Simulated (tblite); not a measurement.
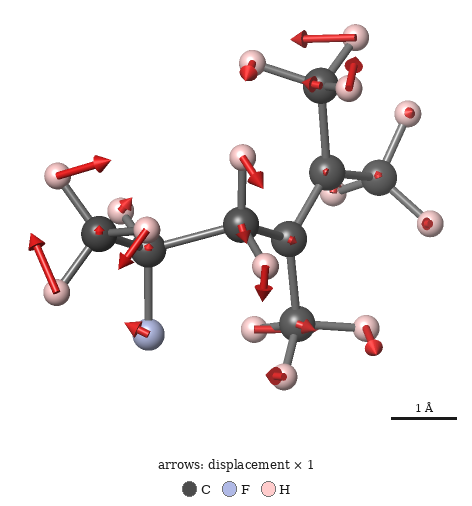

This is a relaxation of C₈H₁₅F. The starting structure is drawn; red arrows show the displacements, at their true length. The two geometries are superimposed by the best rigid fit.

The picture is a ball-and-stick view, seen from a free direction.

Computed with GFN2-xTB geometry optimisation, gas phase (tblite). 

**What did the optimiser do to the structure, and how much energy did it gain?**

An H atom moves most after the best rigid fit: 1.10 Å. By element the largest moves are H 1.10 Å, F 0.43 Å, C 0.35 Å. Near-neighbour distances that change, for instance: C–H 1.133 → 1.088 Å, C–C 1.477 → 1.504 Å, C–H 1.113 → 1.088 Å, C–C 1.516 → 1.533 Å. Among the angles between lasting bonds that change: C–C–C 123.5° → 114.3°, H–C–H 114.5° → 108.3°, C–C–C 117.9° → 122.9°. Among other motions, groups turn about C–C by about 50°, C–C by about 40°, C–C by about 40°. Over 217 geometry steps the energy falls by 17.3 kcal/mol.
